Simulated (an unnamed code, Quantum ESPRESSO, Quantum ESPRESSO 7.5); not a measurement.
# The work function of Re(0001), 4 layers, one monolayer of S on hcp sites, level by level

How much energy does it take to lift an electron out of Re(0001), 4 layers, one monolayer of S on hcp sites, and how far do the settings matter?

Calculated with Quantum ESPRESSO 7.5; plane-wave DFT, PBE, GBRV ultrasoft pseudopotentials (geometry and cross-check by the unnamed code with PAW datasets; geometry under PBE).

### 1. The starting structure

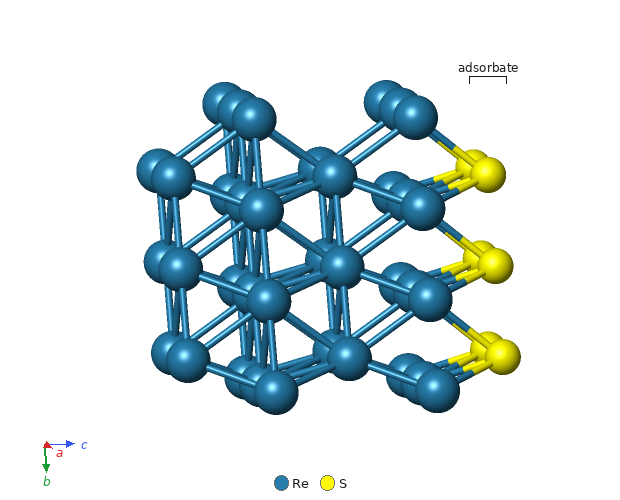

The cell as given, from the side, with the c axis across the page (rhenium blue, sulfur yellow). 2×3×1 cells are drawn. Bonds to atoms that aren't drawn are left out. Some periodic images of atoms are drawn too.

The cell holds 5 atoms: 4 Re and 1 S. Cell: a = 2.760 Å, b = 2.760 Å, c = 25.686 Å, α = 90.0°, β = 90.0°, γ = 60.0°. It derives from Re. Vacuum lies along c.

### 2. Geometry from the unnamed code

A relaxation in the unnamed code fixes the structure of this slab for the runs on it.

File input.yaml:

```yaml
crystal:
  lattice:
    - [2.76, 0.0, 0.0]
    - [1.38, 2.3902301144, 0.0]
    - [0.0, 0.0, 25.6861]
  atoms:
    - { symbol: Re, position: [0.6666666667, 0.6666666667, 0.3231319663] }
    - { symbol: Re, position: [0.0, 0.0, 0.409898739] }
    - { symbol: Re, position: [0.6666666667, 0.6666666667, 0.4966655117] }
    - { symbol: Re, position: [0.0, 0.0, 0.5834322844] }
    - { symbol: S, position: [0.6666666667, 0.6666666667, 0.6614354365] }
kpoints:
  mp_grid: { grid: [12, 12, 1] }
hamiltonian:
  xc: pbe
scf:
  occupations: { method: fermi_dirac, width: 0.1 }
  convergence: { dr2_threshold: 1.0e-08 }
efield:
  axis: 3
  dipole_correction: true
  ramp_position: 0.97
  ramp_width: 0.04
relax:
  f_tol: 0.01
  constraints: [{ sites: [0, 1] }]
output:
  write_potential: true
  write_density: true
  volumetric_format: npy
```

Launch:

```sh
> dft run input.yaml --threads 4 --pin off --max-ram 8192MiB --backend cpu --events-out ev --progress --plain --runs-dir out
```

Numbers of over 12 decimals in the logs are rounded to 6 here.

What it wrote:

```text
Engine: dft, x86_64-unknown-linux-gnu
Pseudopotentials: kind: paw
Pseudopotential: Re, paw, valence charge 15, recommended cutoff 420 eV (normal), Re.paw
Pseudopotential: S, paw, valence charge 6, recommended cutoff 420 eV (normal), S.paw
Functional definition: PBE
  parameter kappa = 0.804
  parameter beta = 0.066725
  exchange = pbe_x(kappa = kappa, mu = beta*pi^2/3)
  correlation = pbe_c(beta = beta)
Crystal: 5 atoms, lattice volume = 169.452 Å³
Basis set: ecut = 420 eV, 3319 PW (Γ), exchange–correlation on 40×40×360 points (8 copies of the dense FFT grid, shifted against one another)
Bands: 40, of which v1, the nominal top of the filled ones, is band 33 counted from 1 (32 counted from 0)
Symmetry: 6 space group operations
Space group: P3m1 (ITA 156), of the structure as read, at distance tolerance 5.5e-5 Å
k-points: 19 of 144 (time reversal used)
Non-local potential: Re, projectors of the file, l = 0: 3, l = 1: 2, l = 2: 2, l = 3: 1
Non-local potential: S, projectors of the file, l = 0: 2, l = 1: 2, l = 2: 2
PAW form: soft (Blöchl's): semilocal exchange-correlation on the pseudo side does not see the compensation charge
PAW one-centre angular grid: Re, 590 points (default); XC on 64 Gauss nodes
PAW one-centre angular grid: S, 110 points (default); XC on 64 Gauss nodes
Initial density: superposition of atomic densities (neutral atoms: chi_scale 0, normalization atom), corrected by the library's trained network
Initial wavefunctions: pseudopotential atomic-orbital guess
Functional: x = pbe(κ = 0.804, μ = 0.219515), c = pbe(β = 0.066725)
SCF iter   1: F=—  HF=-44373.104907 eV  |F-HF|=—  |Δ(HF+E_count)|=         —  Δρ=1.29e-2  dr2=9.56e0  ethr=1.77e-3  p=0.045 e·Å  D=4.81e-2 V/Å  ΔV_dip=-1.23 eV  dr2_dipole=5.25e0  V_vac-E_F(+/−)=4.06/5.29 eV  ⟨swp⟩=8.7  Hψ=3839  notcnv=0
efield: sawtooth ramp at fractional position 0.9700 (set: `efield.ramp_position`, or a place that a band, a saddle search or an elastic batch's reference lends), width 0.0400; the density the first Hamiltonian is built on has a dipole p = 0.045 e·Å; the dipole correction subtracts the counter field D = 4.81e-2 V/Å, which shifts the + side's vacuum level by -1.23 eV against the − side's; the planar-averaged density in the ramp window peaks in size at 1.1e-5 e/Å³
preconditioner: auto → LDOS  [metal: Δε(μ)=0.026 eV  Ē_g=5.981 eV  σ=0.100 eV  W_gap=0.07  n_scr=18 (ndim 8)  ℏωp=16.6 eV  f_vac=0.523  D(μ)=4.09/eV (n_scr^D=16)  β→1.0]
SCF iter   2: F=—  HF=-44372.962678 eV  |F-HF|=—  |Δ(HF+E_count)|=   1.42e-1  Δρ=4.02e-3  dr2=5.64e-2  ethr=1.77e-3  p=0.028 e·Å  D=2.97e-2 V/Å  ΔV_dip=-0.76 eV  dr2_dipole=1.55e-3  V_vac-E_F(+/−)=4.28/5.05 eV  ⟨swp⟩=2.1  Hψ=1118  notcnv=0  defer=1
SCF iter   3: F=—  HF=-44372.962296 eV  |F-HF|=—  |Δ(HF+E_count)|=   3.82e-4  Δρ=2.87e-3  dr2=4.47e-2  ethr=8.55e-5  p=0.025 e·Å  D=2.66e-2 V/Å  ΔV_dip=-0.68 eV  dr2_dipole=1.53e-3  V_vac-E_F(+/−)=4.42/5.10 eV  ⟨swp⟩=2.5  Hψ=1589  notcnv=0  defer=1
SCF iter   4: F=—  HF=-44372.952648 eV  |F-HF|=—  |Δ(HF+E_count)|=   9.65e-3  Δρ=5.67e-4  dr2=1.69e-3  ethr=6.78e-5  p=0.027 e·Å  D=2.89e-2 V/Å  ΔV_dip=-0.74 eV  dr2_dipole=1.72e-4  V_vac-E_F(+/−)=4.33/5.07 eV  ⟨swp⟩=2.1  Hψ=1277  notcnv=0  defer=1
SCF iter   5: F=—  HF=-44372.952275 eV  |F-HF|=—  |Δ(HF+E_count)|=   3.73e-4  Δρ=1.06e-4  dr2=4.06e-5  ethr=2.56e-6  p=0.026 e·Å  D=2.83e-2 V/Å  ΔV_dip=-0.73 eV  dr2_dipole=7.21e-6  V_vac-E_F(+/−)=4.34/5.07 eV  ⟨swp⟩=2.9  Hψ=1368  notcnv=0  defer=1
SCF iter   6: F=—  HF=-44372.952340 eV  |F-HF|=—  |Δ(HF+E_count)|=   6.49e-5  Δρ=4.17e-5  dr2=8.89e-6  ethr=6.15e-8  p=0.026 e·Å  D=2.82e-2 V/Å  ΔV_dip=-0.73 eV  dr2_dipole=4.97e-10  V_vac-E_F(+/−)=4.34/5.07 eV  ⟨swp⟩=2.9  Hψ=1523  notcnv=0  defer=1
SCF iter   7: F=—  HF=-44372.952338 eV  |F-HF|=—  |Δ(HF+E_count)|=   2.23e-6  Δρ=1.24e-5  dr2=4.19e-7  ethr=1.35e-8  p=0.026 e·Å  D=2.82e-2 V/Å  ΔV_dip=-0.72 eV  dr2_dipole=7.81e-9  V_vac-E_F(+/−)=4.34/5.07 eV  ⟨swp⟩=2.7  Hψ=1312  notcnv=0  defer=1
SCF iter   8: F=—  HF=-44372.952338 eV  |F-HF|=—  |Δ(HF+E_count)|=   3.62e-7  Δρ=4.67e-6  dr2=6.01e-8  ethr=6.34e-10  p=0.026 e·Å  D=2.82e-2 V/Å  ΔV_dip=-0.72 eV  dr2_dipole=9.70e-10  V_vac-E_F(+/−)=4.34/5.07 eV  ⟨swp⟩=2.1  Hψ=1335  notcnv=0  defer=1
SCF iter   9: F=-44372.952338 eV  HF=-44372.952338 eV  |F-HF|=1.22e-8  |Δ(HF+E_count)|=   5.84e-8  Δρ=1.27e-6  dr2=5.84e-9  ethr=1.52e-11  p=0.026 e·Å  D=2.82e-2 V/Å  ΔV_dip=-0.72 eV  dr2_dipole=3.19e-11  V_vac-E_F(+/−)=4.34/5.07 eV  ⟨swp⟩=11.1  Hψ=5953  notcnv=0
SCF 1 converged in 9 iterations: F = -44372.952338 eV  dr2 = 5.84e-9
  greatest PAW one-centre occupation: 1.000 electrons in one spin orbital (limit 2), on the Re atom at site 2 (counted from 0), in its partial waves of l = 0
relax step   1: F+E_penalty+E_count = -44372.95233799 eV  Δ(F+E_penalty+E_count) = +0.000e0 eV  max|allowed force component| = 2.545e0 eV/Å  Δτ_max = 0.0000 Å  (9 SCF iters, accepted)
Initial density: handed on by an earlier stage of this run
Initial wavefunctions: those handed on with the density
iter 1 solved again at ethr=1.42e-3 eV; its pass at ethr=3.10e-3 eV (dr2=9.39e-1 eV) is discarded
SCF iter   1: F=—  HF=-44373.505119 eV  |F-HF|=—  |Δ(HF+E_count)|=         —  Δρ=1.10e-2  dr2=9.57e-1  ethr=1.42e-3  p=0.026 e·Å  D=2.82e-2 V/Å  ΔV_dip=-0.72 eV  dr2_dipole=3.21e-2  V_vac-E_F(+/−)=4.38/5.11 eV  ⟨swp⟩=1.2  Hψ=3397  notcnv=0
efield: sawtooth ramp at fractional position 0.9700 (set: `efield.ramp_position`, or a place that a band, a saddle search or an elastic batch's reference lends), width 0.0400; the density the first Hamiltonian is built on has a dipole p = 0.026 e·Å; the dipole correction subtracts the counter field D = 2.82e-2 V/Å, which shifts the + side's vacuum level by -0.72 eV against the − side's; the planar-averaged density in the ramp window peaks in size at 7.9e-7 e/Å³
preconditioner: auto → LDOS  [metal: Δε(μ)=0.092 eV  Ē_g=6.237 eV  σ=0.100 eV  W_gap=0.22  n_scr=18 (ndim 8)  ℏωp=16.6 eV  f_vac=0.531  D(μ)=3.09/eV (n_scr^D=14)  β→1.0]
SCF iter   2: F=—  HF=-44373.505676 eV  |F-HF|=—  |Δ(HF+E_count)|=   5.57e-4  Δρ=8.67e-3  dr2=6.21e-1  ethr=1.42e-3  p=0.052 e·Å  D=5.57e-2 V/Å  ΔV_dip=-1.43 eV  dr2_dipole=3.48e-4  V_vac-E_F(+/−)=3.70/5.13 eV  ⟨swp⟩=3.0  Hψ=1295  notcnv=0
SCF iter   3: F=—  HF=-44373.429803 eV  |F-HF|=—  |Δ(HF+E_count)|=   7.59e-2  Δρ=1.58e-3  dr2=1.83e-2  ethr=9.42e-4  p=0.026 e·Å  D=2.76e-2 V/Å  ΔV_dip=-0.71 eV  dr2_dipole=7.79e-6  V_vac-E_F(+/−)=4.43/5.14 eV  ⟨swp⟩=2.6  Hψ=1346  notcnv=0
[...]
SCF iter   3: F=—  HF=-44373.460600 eV  |F-HF|=—  |Δ(HF+E_count)|=   2.53e-2  Δρ=1.65e-3  dr2=1.93e-2  ethr=3.59e-4  p=0.029 e·Å  D=3.11e-2 V/Å  ΔV_dip=-0.80 eV  dr2_dipole=2.31e-4  V_vac-E_F(+/−)=4.31/5.10 eV  ⟨swp⟩=2.2  Hψ=1307  notcnv=0
SCF iter   4: F=—  HF=-44373.456750 eV  |F-HF|=—  |Δ(HF+E_count)|=   3.85e-3  Δρ=3.06e-4  dr2=3.20e-4  ethr=2.92e-5  p=0.031 e·Å  D=3.30e-2 V/Å  ΔV_dip=-0.85 eV  dr2_dipole=4.60e-6  V_vac-E_F(+/−)=4.26/5.11 eV  ⟨swp⟩=2.8  Hψ=1294  notcnv=0
SCF iter   5: F=—  HF=-44373.456759 eV  |F-HF|=—  |Δ(HF+E_count)|=   8.97e-6  Δρ=7.00e-5  dr2=5.10e-6  ethr=4.86e-7  p=0.031 e·Å  D=3.28e-2 V/Å  ΔV_dip=-0.84 eV  dr2_dipole=4.71e-8  V_vac-E_F(+/−)=4.26/5.11 eV  ⟨swp⟩=2.4  Hψ=1240  notcnv=0
SCF iter   6: F=—  HF=-44373.456814 eV  |F-HF|=—  |Δ(HF+E_count)|=   5.47e-5  Δρ=1.72e-5  dr2=6.21e-7  ethr=7.73e-9  p=0.031 e·Å  D=3.29e-2 V/Å  ΔV_dip=-0.84 eV  dr2_dipole=1.26e-7  V_vac-E_F(+/−)=4.26/5.11 eV  ⟨swp⟩=2.9  Hψ=1525  notcnv=0
SCF iter   7: F=—  HF=-44373.456814 eV  |F-HF|=—  |Δ(HF+E_count)|=   3.02e-7  Δρ=5.94e-6  dr2=1.37e-7  ethr=9.41e-10  p=0.031 e·Å  D=3.28e-2 V/Å  ΔV_dip=-0.84 eV  dr2_dipole=2.66e-9  V_vac-E_F(+/−)=4.26/5.11 eV  ⟨swp⟩=2.6  Hψ=1198  notcnv=0
SCF iter   8: F=-44373.456814 eV  HF=-44373.456814 eV  |F-HF|=1.28e-8  |Δ(HF+E_count)|=   5.62e-8  Δρ=1.73e-6  dr2=5.36e-9  ethr=1.52e-11  p=0.031 e·Å  D=3.28e-2 V/Å  ΔV_dip=-0.84 eV  dr2_dipole=8.34e-11  V_vac-E_F(+/−)=4.26/5.11 eV  ⟨swp⟩=9.4  Hψ=6295  notcnv=0
SCF 3 converged in 8 iterations: F = -44373.456814 eV  dr2 = 5.36e-9
relax step   3: F+E_penalty+E_count = -44373.45681404 eV  Δ(F+E_penalty+E_count) = -2.991e-2 eV  max|allowed force component| = 2.700e-1 eV/Å  Δτ_max = 0.1134 Å  (8 SCF iters, accepted)
[...]
relax step   4: F+E_penalty+E_count = -44373.46319714 eV  Δ(F+E_penalty+E_count) = -6.383e-3 eV  max|allowed force component| = 2.472e-2 eV/Å  Δτ_max = 0.0581 Å  (7 SCF iters, accepted)
SCF iter   1: F=—  HF=-44373.463381 eV  |F-HF|=—  |Δ(HF+E_count)|=         —  Δρ=3.82e-4  dr2=8.01e-4  ethr=1.21e-5  p=0.031 e·Å  D=3.32e-2 V/Å  ΔV_dip=-0.85 eV  dr2_dipole=8.48e-6  V_vac-E_F(+/−)=4.26/5.12 eV  ⟨swp⟩=2.1  Hψ=1408  notcnv=0
efield: sawtooth ramp at fractional position 0.9700 (set: `efield.ramp_position`, or a place that a band, a saddle search or an elastic batch's reference lends), width 0.0400; the density the first Hamiltonian is built on has a dipole p = 0.031 e·Å; the dipole correction subtracts the counter field D = 3.32e-2 V/Å, which shifts the + side's vacuum level by -0.85 eV against the − side's; the planar-averaged density in the ramp window peaks in size at 4.9e-7 e/Å³
preconditioner: auto → LDOS  [metal: Δε(μ)=0.103 eV  Ē_g=6.271 eV  σ=0.100 eV  W_gap=0.25  n_scr=18 (ndim 8)  ℏωp=16.6 eV  f_vac=0.533  D(μ)=2.94/eV (n_scr^D=14)  β→1.0]
SCF iter   2: F=—  HF=-44373.463326 eV  |F-HF|=—  |Δ(HF+E_count)|=   5.48e-5  Δρ=1.30e-4  dr2=1.34e-4  ethr=1.21e-6  p=0.031 e·Å  D=3.34e-2 V/Å  ΔV_dip=-0.86 eV  dr2_dipole=8.04e-6  V_vac-E_F(+/−)=4.26/5.11 eV  ⟨swp⟩=2.0  Hψ=1216  notcnv=0
SCF iter   3: F=—  HF=-44373.463314 eV  |F-HF|=—  |Δ(HF+E_count)|=   1.19e-5  Δρ=4.89e-5  dr2=1.93e-5  ethr=2.03e-7  p=0.031 e·Å  D=3.31e-2 V/Å  ΔV_dip=-0.85 eV  dr2_dipole=4.60e-7  V_vac-E_F(+/−)=4.26/5.11 eV  ⟨swp⟩=2.1  Hψ=1086  notcnv=0
SCF iter   4: F=—  HF=-44373.463307 eV  |F-HF|=—  |Δ(HF+E_count)|=   7.48e-6  Δρ=7.30e-6  dr2=2.22e-7  ethr=2.93e-8  p=0.031 e·Å  D=3.31e-2 V/Å  ΔV_dip=-0.85 eV  dr2_dipole=2.59e-8  V_vac-E_F(+/−)=4.26/5.11 eV  ⟨swp⟩=2.6  Hψ=1123  notcnv=0
SCF iter   5: F=—  HF=-44373.463307 eV  |F-HF|=—  |Δ(HF+E_count)|=   5.90e-7  Δρ=2.46e-6  dr2=3.30e-8  ethr=3.37e-10  p=0.031 e·Å  D=3.31e-2 V/Å  ΔV_dip=-0.85 eV  dr2_dipole=4.32e-11  V_vac-E_F(+/−)=4.26/5.11 eV  ⟨swp⟩=2.8  Hψ=1425  notcnv=0
SCF iter   6: F=-44373.463307 eV  HF=-44373.463307 eV  |F-HF|=3.22e-9  |Δ(HF+E_count)|=   6.26e-9  Δρ=7.62e-7  dr2=3.37e-9  ethr=1.52e-11  p=0.031 e·Å  D=3.31e-2 V/Å  ΔV_dip=-0.85 eV  dr2_dipole=1.07e-10  V_vac-E_F(+/−)=4.26/5.11 eV  ⟨swp⟩=10.6  Hψ=5672  notcnv=0
SCF 5 converged in 6 iterations: F = -44373.463307 eV  dr2 = 3.37e-9
relax step   5: F+E_penalty+E_count = -44373.46330743 eV  Δ(F+E_penalty+E_count) = -1.103e-4 eV  max|allowed force component| = 1.307e-3 eV/Å  Δτ_max = 0.0063 Å  (6 SCF iters, accepted)
NSCF: frozen V_eff on 19 k-points
the band table was solved once a step of the walk had ended and its energy, with any forces and stress, was formed, with the checks that follow a solve (3402 applications of the Hamiltonian). They found nothing against the state; the energy, forces and stress were not computed again (output.eigenvalues in the input reference)
WARN: The input density's exchange-correlation potential varies sharply where the density is thin. Do not read a vacuum level from v_tot or v_xc, or from such a field of the output density. On a cell that repeats whose density bears no net charge and no dipole along the vacuum's axis use v_es (v_loc + v_h of the components); under efield.dipole_correction with no amplitude use v_es + v_field, which holds any external [...]
SCF converged after 6 iterations
Free energy (F): -44373.463307 eV
Harris-Foulkes:  -44373.463307 eV  (|F-HF|=3.22e-9)
Internal energy: -44373.363083 eV  (E = F + TS)
E sigma→0 (E₀):  -44373.413195 eV
Entropy (-TS):   -0.100225 eV (-20.045 meV/atom)
Fermi energy:    6.709457 eV
Dipole field:    D = 0.033133 V/Å  (p = 0.031028 e·Å, saw-weighted, corrected)
Work function:   Φ+ = 4.2627 eV   Φ− = 5.1138 eV
Levels:          The Fermi level and band energies are counted from a zero that moves with the ramp; work functions are not
--- Per-component energies (eV) ---
  E_band       = -1341.219335
  E_kinetic    = 2275.037579
  E_local      = -100849.238032  (includes V_loc(G=0)·N_el)
  E_nonlocal   = 223.729727
  E_hartree    = 49445.957742
  E_xc         = -1713.734254
  E_vxc        = -1304.759319  (∫ρ·V_xc dr)
  E_paw        = -35236.510621  (= ΣΔE_a)
  E_vpaw       = -578.905197  (= ΣTr[D̂ρ^β])
  E_aug_tail   = -0.000303  (compensation charges beyond the density's cutoff)
  E_efield     = 0.000514  (sawtooth field / dipole correction)
  E_vefield    = 1.012010  (∫n·V_field dr)
  E_ewald      = 41481.394565
  E_smearing   = -0.100225  (= −TS)
  E_closure    = 0.000000  (closes the sum)
  Σ components = -44373.463307   (vs F -44373.463307, Δ=0.00e0)
--- Forces (eV/Å), atoms counted from 1 ---
  atom   1  Re     0.00000000    -0.00000000     0.78653364
  atom   2  Re    -0.00000000     0.00000000    -0.78479414
  atom   3  Re    -0.00000000    -0.00000000    -0.00130695
  atom   4  Re     0.00000000     0.00000000    -0.00124408
  atom   5  S      0.00000000    -0.00000000     0.00080780
  max |Σ_I F_I| component: 3.72e-6 eV/Å
--- Band table (eV; the first three rows and the last of 19) ---
  k-point 0: bands = [... 29 lower, 5.2787, 5.2787, 5.7358, 5.7358, 6.3868, 6.3868, 6.8644, 7.8679, ... 3 higher]
  k-point 1: bands = [... 29 lower, 5.1730, 5.4929, 5.6803, 5.8992, 6.1745, 6.2888, 6.5121, 7.7436, ... 3 higher]
  k-point 2: bands = [... 29 lower, 5.4512, 5.5415, 5.6628, 5.9812, 6.1549, 6.3632, 6.7514, 7.5906, ... 3 higher]
  k-point 18: bands = [... 29 lower, 5.1528, 5.1664, 5.7091, 6.5087, 7.2964, 8.8082, 8.8862, 9.1556, ... 3 higher]
--- Relaxed structure (5 steps of the walk, 5 accepted, 0 SCFs on fresh bases) ---
  F+E_penalty+E_count = -44373.46330743 eV   max|allowed force component| = 1.307e-3 eV/Å
  atoms:
    - { symbol: Re, position: [0.666667, 0.666667, 0.323132] }
    - { symbol: Re, position: [-2.22044604937956e-17, -2.2204460493795604e-17, 0.409899] }
    - { symbol: Re, position: [0.666667, 0.666667, 0.497995] }
    - { symbol: Re, position: [-2.0400742595334036e-17, -2.2204460493795604e-17, 0.585178] }
    - { symbol: S, position: [0.666667, 0.666667, 0.651507] }
```

Elapsed: 23 s, on 4 threads of Intel Xeon Platinum 8175M at 2.50GHz (Skylake/Cascade Lake), shared host; peak memory 0.54 GiB; 87 s of CPU time.

The steps of the relaxation:

```csv
step,energy less that of the first step (eV),largest force component (eV/Å)
1,0.0000,2.5448
2,-0.4746,0.8880
3,-0.5045,0.2700
4,-0.5109,0.0247
5,-0.5110,0.0013
```

Forces are held to the 6 operations that the run works with; a distortion that breaks them can't arise in this run.

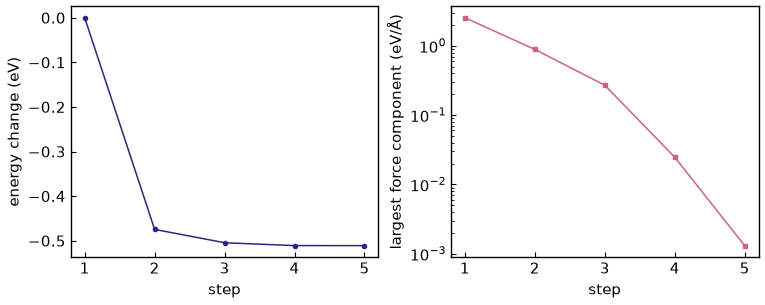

Energy and largest force along the relaxation.

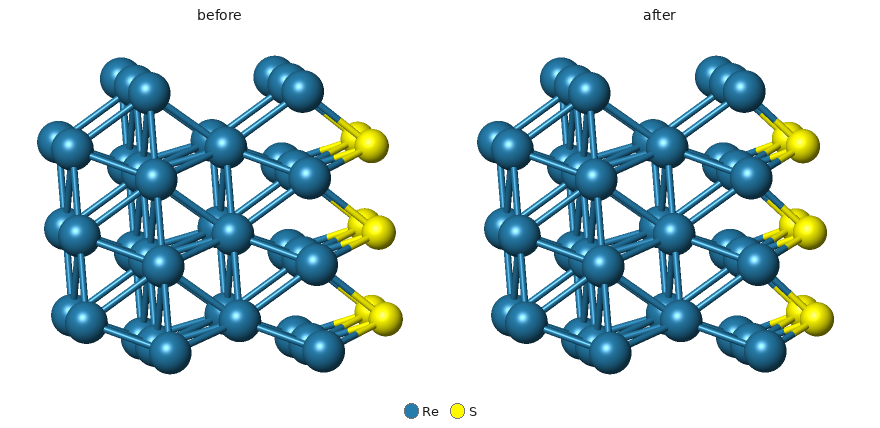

Before and after, at one scale. Bonds to atoms that aren't drawn are left out.

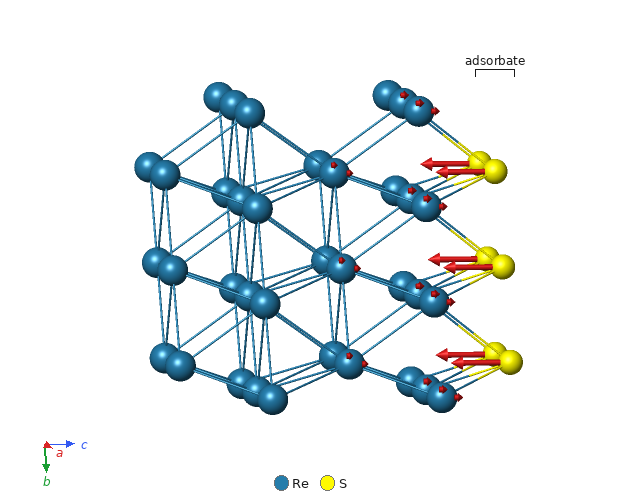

Displacements in the relaxation, exaggerated; the longest in the cell stands for 0.26 Å. Bonds to atoms that aren't drawn are left out. 2×3×1 cells are drawn. Some periodic images of atoms are drawn too.

The atoms that moved most (Å):

```csv
atom,dx,dy,dz,length
S5,0.000,0.000,-0.255,0.255
Re4,0.000,0.000,0.045,0.045
Re3,0.000,0.000,0.034,0.034
```

The relaxed structure:

```cif
data_structure
_symmetry_space_group_name_H-M 'P 1'
_symmetry_Int_Tables_number 1
_cell_length_a 2.7600
_cell_length_b 2.7600
_cell_length_c 25.6861
_cell_angle_alpha 90.000
_cell_angle_beta 90.000
_cell_angle_gamma 60.000
_cell_volume 169.45
loop_
_atom_site_label
_atom_site_type_symbol
_atom_site_fract_x
_atom_site_fract_y
_atom_site_fract_z
_atom_site_occupancy
Re1 Re 0.66667 0.66667 0.32313 1
Re2 Re 0.00000 0.00000 0.40990 1
Re3 Re 0.66667 0.66667 0.49799 1
Re4 Re 0.00000 0.00000 0.58518 1
S5 S 0.66667 0.66667 0.65151 1
```

The relaxation lowers the energy by 102 meV an atom. Held were the atoms numbered 1 and 2; the forces quoted are those on the free ones.

Read from the output:

* free energy: -44373.4633 eV
* energy at zero smearing: -44373.4132 eV
* smearing term TS: 0.1002 eV
* Fermi energy: 6.709 eV
* symmetry operations: 6
* work function of the upper face: 4.263 eV
* work function of the lower face: 5.114 eV
* dipole along the normal: 0.03103 e·Å

[end of part 1 of 6]

[Logs are printed without paths, hosts, clocks, repeated set-up lines and the standing remarks that a program may print on its own settings, such as how far it seeks lower states.]

[Hosts, paths, dates, database ids (printed as entryN), source tags and the programs' standing remarks are cut or masked in the printed files.]

[Maps of the electrostatic potential energy from the unnamed code leave out the sawtooth potential of an applied field or a dipole correction, so their vacuum need not be flat; planar profiles and work functions include it.]
